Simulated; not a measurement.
Run report: CH7BN, geometry relaxation

System: CH7BN, multiplicity 2.
Method: PBE0/def2-SVP, UKS.

Figures and captions count atoms from 1; the log counts them from 0 in places.

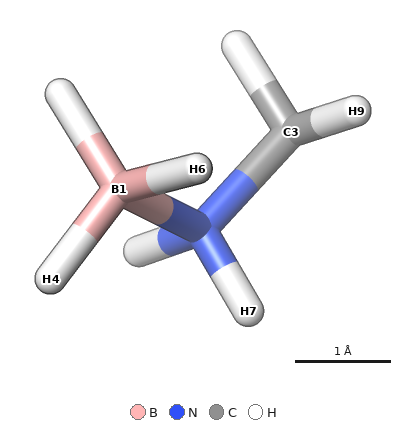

Fig. 1: The input geometry (stick view, seen at a tilt; atoms are numbered from 1 in the order of the input). Bond lengths as drawn: B–H 1.21 Å, B–N 1.63 Å, C–H 1.09 Å, C–N 1.47 Å and H–N 1.02 Å.

The input:
```yaml
crystal:
  periodic: [false, false, false]
  atoms:
    - {symbol: B, position_ang: [-0.828400, 1.032000, -0.205100]}
    - {symbol: N, position_ang: [-0.349500, -0.497500, 0.070800]}
    - {symbol: C, position_ang: [1.107800, -0.661100, 0.155200]}
    - {symbol: H, position_ang: [-2.040900, 0.991000, -0.245400]}
    - {symbol: H, position_ang: [-0.325100, 1.341700, -1.265700]}
    - {symbol: H, position_ang: [-0.402900, 1.677500, 0.731200]}
    - {symbol: H, position_ang: [-0.783500, -0.815200, 0.932300]}
    - {symbol: H, position_ang: [-0.721000, -1.084700, -0.669900]}
    - {symbol: H, position_ang: [1.475700, -0.024100, 0.957600]}
    - {symbol: H, position_ang: [1.543500, -0.317100, -0.781300]}
basis:
  gaussian: {orbitals: def2-SVP}
magnetization: {spin_polarized: true, initial_magnetization: 1}
hamiltonian: {xc: {name: PBE0}}
relax: {}
```

Machine: 1 thread of Arm Neoverse V2, 24 GiB of memory available, shared host.

Command:
```bash
dft run molecule.yaml --threads 1 --pin off --max-ram 3480MiB --events-out events.jsonl --progress --plain --runs-dir runs
```

Output:
```
The last accepted step is kept in runs//last_step.txt (removed where the run ends without a failure and the disk answers)
Functional definition: PBE0
  name "PBE0"
  parameter a = 0.25
  parameter kappa = 0.804
  parameter beta = 0.06672455060314922
  exchange = (1 - a)*pbe_x(kappa = kappa, mu = beta*pi^2/3) + a*exact_x
  correlation = pbe_c(beta = beta)
872 factors; integrals over basis functions are off by at most 4.0e-4 eV
mean field evaluation 1: about -3305.1379 eV, gradient 2.5e1 eV
mean field evaluation 2: about -3305.3660 eV, gradient 2.6e1 eV
mean field evaluation 4: about -3308.6537 eV, gradient 8.8e-1 eV
mean field evaluation 8: about -3308.6940 eV, gradient 3.7e-2 eV
mean field evaluation 16: about -3308.6940 eV, gradient 3.4e-5 eV
mean field -3308.69403610 eV, -121.5922631131 hartree, gradient 3.4e-5 eV, S^2 0.752863; 0 other end points of the search recorded, 0 dependent functions left out
the calculation of the forces begins
reference -3308.69406051 eV, -121.5922640104 hartree; 13, 12 occupied and 64, 65 virtual orbitals, 872 factors
relax step   1: F+E_penalty+E_count = -3308.69403610 eV  Δ(F+E_penalty+E_count) = +0.000e0 eV  max|allowed force component| = 1.755e0 eV/Å  Δτ_max = 0.0000 Å  (27 SCF iters, accepted)
these checks for a lower state are left out or cut short: starts, cluster_reference, orbital_swaps, neighbouring_geometries, increment
872 factors; integrals over basis functions are off by at most 4.0e-4 eV
mean field -3308.88063866 eV, -121.5991206308 hartree, gradient 2.3e-5 eV, S^2 0.753489; 0 other end points of the search recorded, 0 dependent functions left out
the calculation of the forces begins
reference -3308.88066372 eV, -121.5991215519 hartree; 13, 12 occupied and 64, 65 virtual orbitals, 872 factors
relax step   2: F+E_penalty+E_count = -3308.88063866 eV  Δ(F+E_penalty+E_count) = -1.866e-1 eV  max|allowed force component| = 1.003e0 eV/Å  Δτ_max = 0.1058 Å  (29 SCF iters, accepted)
these checks for a lower state are left out or cut short: starts, cluster_reference, orbital_swaps, neighbouring_geometries, increment
872 factors; integrals over basis functions are off by at most 3.8e-4 eV
mean field -3308.92034264 eV, -121.6005797253 hartree, gradient 1.6e-5 eV, S^2 0.753763; 0 other end points of the search recorded, 0 dependent functions left out
the calculation of the forces begins
reference -3308.92036802 eV, -121.6005806581 hartree; 13, 12 occupied and 64, 65 virtual orbitals, 872 factors
relax step   3: F+E_penalty+E_count = -3308.92034264 eV  Δ(F+E_penalty+E_count) = -3.970e-2 eV  max|allowed force component| = 3.604e-1 eV/Å  Δτ_max = 0.0565 Å  (31 SCF iters, accepted)
these checks for a lower state are left out or cut short: starts, cluster_reference, orbital_swaps, neighbouring_geometries, increment
872 factors; integrals over basis functions are off by at most 3.9e-4 eV
mean field evaluation 32: about -3308.8906 eV, gradient 1.1e-2 eV
mean field -3308.92219734 eV, -121.6006478842 hartree, gradient 2.1e-5 eV, S^2 0.753758; 0 other end points of the search recorded, 0 dependent functions left out
the calculation of the forces begins
reference -3308.92222272 eV, -121.6006488169 hartree; 13, 12 occupied and 64, 65 virtual orbitals, 872 factors
relax step   4: F+E_penalty+E_count = -3308.92219734 eV  Δ(F+E_penalty+E_count) = -1.855e-3 eV  max|allowed force component| = 3.254e-1 eV/Å  Δτ_max = 0.0217 Å  (31 SCF iters, accepted)
these checks for a lower state are left out or cut short: starts, cluster_reference, orbital_swaps, neighbouring_geometries, increment
872 factors; integrals over basis functions are off by at most 3.8e-4 eV
mean field -3308.93070314 eV, -121.6009604667 hartree, gradient 2.4e-5 eV, S^2 0.753805; 0 other end points of the search recorded, 0 dependent functions left out
the calculation of the forces begins
reference -3308.93072857 eV, -121.6009614013 hartree; 13, 12 occupied and 64, 65 virtual orbitals, 872 factors
relax step   5: F+E_penalty+E_count = -3308.93070314 eV  Δ(F+E_penalty+E_count) = -8.506e-3 eV  max|allowed force component| = 6.871e-2 eV/Å  Δτ_max = 0.0245 Å  (31 SCF iters, accepted)
these checks for a lower state are left out or cut short: starts, cluster_reference, orbital_swaps, neighbouring_geometries, increment
872 factors; integrals over basis functions are off by at most 3.8e-4 eV
mean field -3308.93088409 eV, -121.6009671165 hartree, gradient 1.6e-5 eV, S^2 0.753809; 0 other end points of the search recorded, 0 dependent functions left out
the calculation of the forces begins
reference -3308.93090955 eV, -121.6009680520 hartree; 13, 12 occupied and 64, 65 virtual orbitals, 872 factors
relax step   6: F+E_penalty+E_count = -3308.93088409 eV  Δ(F+E_penalty+E_count) = -1.810e-4 eV  max|allowed force component| = 6.651e-2 eV/Å  Δτ_max = 0.0111 Å  (26 SCF iters, accepted)
these checks for a lower state are left out or cut short: starts, cluster_reference, orbital_swaps, neighbouring_geometries, increment
872 factors; integrals over basis functions are off by at most 3.8e-4 eV
mean field -3308.93112979 eV, -121.6009761456 hartree, gradient 2.4e-5 eV, S^2 0.753825; 0 other end points of the search recorded, 0 dependent functions left out
the calculation of the forces begins
reference -3308.93115526 eV, -121.6009770816 hartree; 13, 12 occupied and 64, 65 virtual orbitals, 872 factors
relax step   7: F+E_penalty+E_count = -3308.93112979 eV  Δ(F+E_penalty+E_count) = -2.457e-4 eV  max|allowed force component| = 7.639e-3 eV/Å  Δτ_max = 0.0061 Å  (24 SCF iters, accepted)
872 factors; integrals over basis functions are off by at most 3.8e-4 eV
mean field evaluation 64: about -3308.9306 eV, gradient 2.5e-1 eV
```

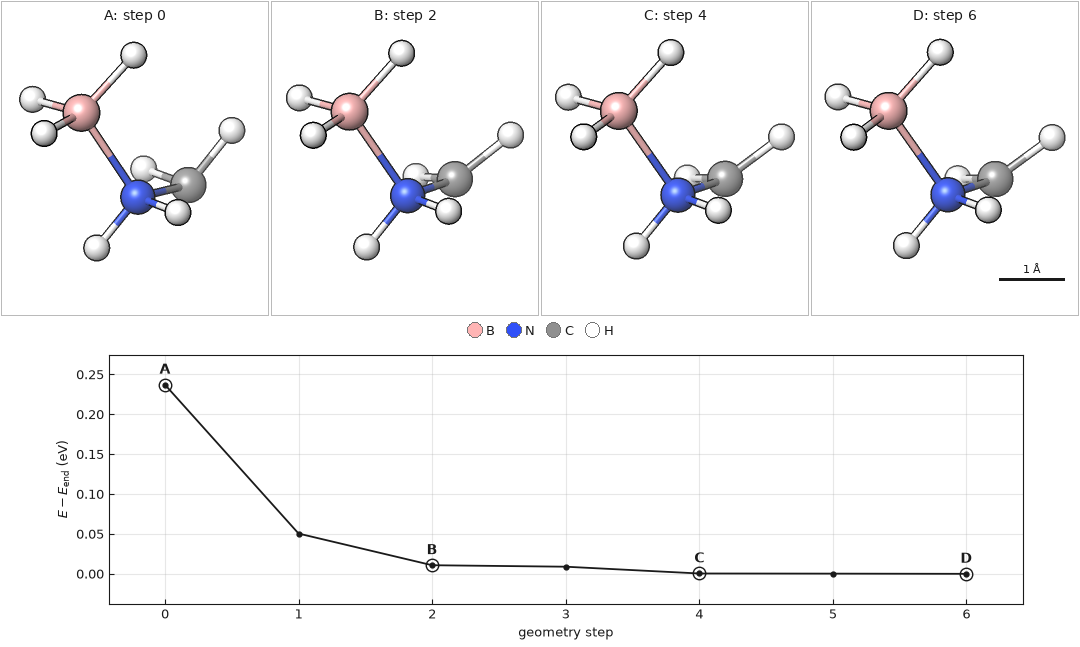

Fig. 2: Frames of the relaxation (ball-and-stick view, seen at a tilt) above the curves, on which the letters mark them (the first geometry is step 0 here and step 1 in the log).

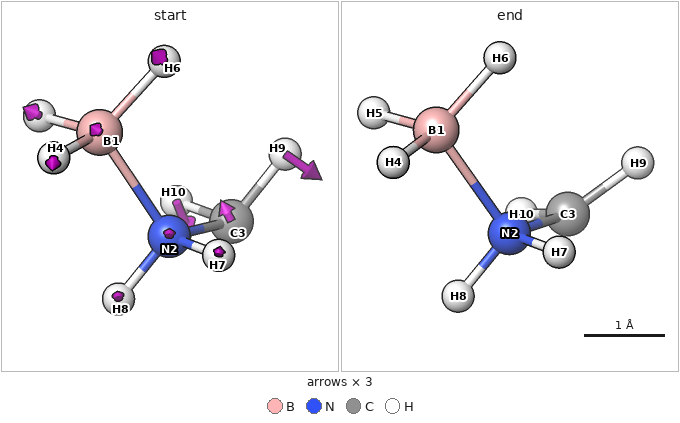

Fig. 3: Before (left) and after (right) the relaxation, at one scale (ball-and-stick view, seen at a tilt). The pink arrows give the displacements, magnified 3 times. Over 6 geometry steps the energy falls by 0.237 eV. The largest force component goes from 1.8 to 0.0076 eV/Å. The largest moves after the best rigid fit, 0.20 Å, are those of H9 and H10. By element the largest moves are H 0.20 Å, C 0.10 Å, B 0.07 Å, N 0.04 Å. Among the contacts that change: N2–C3 1.469 → 1.423 Å, B1–N2 1.626 → 1.665 Å, B1–H4 1.214 → 1.226 Å, B1–H5 1.214 → 1.222 Å. Among the angles that change: H9–C3–H10 108.3° → 120.1°, N2–C3–H9 108.2° → 116.0°. (Atoms are counted from 1 in the order of the input.)

```
mean field -3308.93112979 eV, -121.6009761456 hartree, gradient 2.4e-5 eV, S^2 0.753825; 1 other end points of the search recorded, 0 dependent functions left out
the calculation of the forces begins
reference -3308.93115526 eV, -121.6009770816 hartree; 13, 12 occupied and 64, 65 virtual orbitals, 872 factors
Total energy: -3308.93115526 eV, -121.6009770816 hartree
Atom 0 at    -0.877845     1.077360    -0.214646 Å, force    -0.007099    -0.004151     0.000358 eV/Å
Atom 1 at    -0.318630    -0.465946     0.066719 Å, force     0.007639    -0.002057     0.000645 eV/Å
Atom 2 at     1.099585    -0.558170     0.137463 Å, force    -0.007018    -0.002786     0.000216 eV/Å
Atom 3 at    -2.095862     0.941997    -0.239315 Å, force     0.003364     0.000323     0.000077 eV/Å
Atom 4 at    -0.399464     1.403332    -1.291021 Å, force     0.001465     0.001708    -0.005290 eV/Å
Atom 5 at    -0.478141     1.743121     0.729115 Å, force     0.001104     0.003382     0.004581 eV/Å
Atom 6 at    -0.753856    -0.780136     0.935467 Å, force    -0.000698     0.000484    -0.001578 eV/Å
Atom 7 at    -0.690865    -1.052209    -0.682012 Å, force    -0.000807     0.000993     0.001288 eV/Å
Atom 8 at     1.559139    -0.176840     1.049782 Å, force     0.001042     0.000950    -0.000727 eV/Å
Atom 9 at     1.631638    -0.490009    -0.811852 Å, force     0.001009     0.001155     0.000430 eV/Å
Dipole moment:     0.312848    -0.934893     0.169435 e Å
```

Trajectory as extended XYZ (Å, eV, eV/Å), 7 frames, from step=1 to step=7:
```
10
Properties=species:S:1:pos:R:3:forces:R:3 step=1 energy=-3308.69404
B    -0.8284    1.0320   -0.2051    0.2057   0.2016  -0.0236
N    -0.3495   -0.4975    0.0708    1.0365  -0.9026   0.1931
C     1.1078   -0.6611    0.1552   -1.4764   1.7553  -0.3571
H    -2.0409    0.9910   -0.2454   -0.2361  -0.0932   0.0063
H    -0.3251    1.3417   -1.2657    0.0696   0.0831  -0.2075
H    -0.4029    1.6775    0.7312    0.0539   0.1459   0.1717
H    -0.7835   -0.8152    0.9323   -0.1647  -0.0502   0.2423
H    -0.7210   -1.0847   -0.6699   -0.1465  -0.1290  -0.2246
H     1.4757   -0.0241    0.9576    0.3080  -0.4111   0.6546
H     1.5435   -0.3171   -0.7813    0.3500  -0.5997  -0.4551
10
Properties=species:S:1:pos:R:3:forces:R:3 step=2 energy=-3308.88064
B    -0.8420    1.0473   -0.2082   -0.1309   0.1775  -0.0342
N    -0.3592   -0.4908    0.0693    1.0034  -0.2725   0.0849
C     1.0877   -0.5840    0.1414   -0.1487   0.7476  -0.1314
H    -2.0612    0.9683   -0.2424   -0.0988   0.0322  -0.0093
H    -0.3498    1.3682   -1.2791    0.0126  -0.0113  -0.0385
H    -0.4283    1.7066    0.7332    0.0093   0.0016   0.0403
H    -0.7866   -0.8130    0.9382   -0.0130   0.0238   0.0429
H    -0.7236   -1.0846   -0.6763   -0.0095   0.0083  -0.0492
H     1.5334   -0.0823    1.0246   -0.2978  -0.4151  -0.3179
H     1.6053   -0.3931   -0.8210   -0.3265  -0.2920   0.4125
10
Properties=species:S:1:pos:R:3:forces:R:3 step=3 energy=-3308.92034
B    -0.8627    1.0590   -0.2110   -0.1060   0.1851  -0.0352
N    -0.3375   -0.4761    0.0677    0.2060  -0.1846   0.0390
C     1.0861   -0.5573    0.1368    0.3604   0.2564  -0.0283
H    -2.0855    0.9716   -0.2439    0.0150  -0.0425   0.0077
H    -0.3749    1.3805   -1.2857    0.0016   0.0000   0.0067
H    -0.4536    1.7201    0.7335    0.0021  -0.0022  -0.0063
H    -0.7617   -0.8010    0.9385   -0.0257   0.0322  -0.0121
H    -0.6988   -1.0730   -0.6787   -0.0262   0.0340  -0.0010
H     1.5458   -0.1334    1.0452   -0.2012  -0.1932  -0.3051
H     1.6185   -0.4479   -0.8227   -0.2259  -0.0852   0.3345
10
Properties=species:S:1:pos:R:3:forces:R:3 step=4 energy=-3308.92220
B    -0.8680    1.0797   -0.2147    0.0625  -0.3254   0.0572
N    -0.3269   -0.4900    0.0704   -0.0657   0.1778  -0.0325
C     1.0937   -0.5543    0.1366    0.0644   0.0183  -0.0001
H    -2.0768    0.9642   -0.2423   -0.2348  -0.0270  -0.0046
H    -0.3820    1.3876   -1.2821    0.0857   0.0613  -0.1788
H    -0.4602    1.7255    0.7272    0.0727   0.1175   0.1549
H    -0.7661   -0.8011    0.9406    0.0776   0.0336  -0.0695
H    -0.7029   -1.0739   -0.6809    0.0725   0.0554   0.0604
H     1.5462   -0.1409    1.0434   -0.0633  -0.0740  -0.1015
H     1.6187   -0.4543   -0.8185   -0.0716  -0.0375   0.1147
10
Properties=species:S:1:pos:R:3:forces:R:3 step=5 energy=-3308.93070
B    -0.8735    1.0750   -0.2141   -0.0107  -0.0216   0.0032
N    -0.3231   -0.4709    0.0674   -0.0171  -0.0023  -0.0003
C     1.0950   -0.5544    0.1366    0.0687  -0.0071   0.0041
H    -2.0919    0.9471   -0.2400   -0.0061   0.0084  -0.0016
H    -0.3899    1.3958   -1.2899   -0.0070   0.0108  -0.0021
H    -0.4687    1.7357    0.7312   -0.0070   0.0108  -0.0021
H    -0.7575   -0.7863    0.9366    0.0105   0.0112  -0.0139
H    -0.6944   -1.0584   -0.6814    0.0095   0.0152   0.0102
H     1.5536   -0.1640    1.0467   -0.0197  -0.0159  -0.0179
H     1.6261   -0.4771   -0.8135   -0.0212  -0.0094   0.0204
10
Properties=species:S:1:pos:R:3:forces:R:3 step=6 energy=-3308.93088
B    -0.8771    1.0734   -0.2140    0.0000   0.0665  -0.0111
N    -0.3188   -0.4685    0.0671   -0.0027   0.0266  -0.0046
C     1.0992   -0.5592    0.1376    0.0150   0.0097  -0.0011
H    -2.0963    0.9480   -0.2403    0.0109  -0.0296   0.0054
H    -0.3984    1.4030   -1.2900    0.0008  -0.0170   0.0048
H    -0.4770    1.7425    0.7283    0.0009  -0.0176   0.0011
H    -0.7533   -0.7821    0.9358   -0.0145  -0.0124   0.0190
H    -0.6903   -1.0542   -0.6816   -0.0132  -0.0182  -0.0150
H     1.5576   -0.1737    1.0489    0.0015  -0.0044  -0.0017
H     1.6301   -0.4867   -0.8122    0.0013  -0.0036   0.0032
10
Properties=species:S:1:pos:R:3:forces:R:3 step=7 energy=-3308.93113
B    -0.8778    1.0774   -0.2146   -0.0071  -0.0042   0.0004
N    -0.3186   -0.4659    0.0667    0.0076  -0.0021   0.0006
C     1.0996   -0.5582    0.1375   -0.0070  -0.0028   0.0002
H    -2.0959    0.9420   -0.2393    0.0034   0.0003   0.0001
H    -0.3995    1.4033   -1.2910    0.0015   0.0017  -0.0053
H    -0.4781    1.7431    0.7291    0.0011   0.0034   0.0046
H    -0.7539   -0.7801    0.9355   -0.0007   0.0005  -0.0016
H    -0.6909   -1.0522   -0.6820   -0.0008   0.0010   0.0013
H     1.5591   -0.1768    1.0498    0.0010   0.0009  -0.0007
H     1.6316   -0.4900   -0.8119    0.0010   0.0012   0.0004
```

Summary:

- outcome: converged
- total energy: −121.600977 hartree
- basis functions: 77
- largest force: 0.008 eV/Å
- ⟨S²⟩: 0.754
- SCF solution under orbital rotations: stable
- dipole moment: 4.80 D
- wall time: 25 s
- peak memory: 0.17 GiB
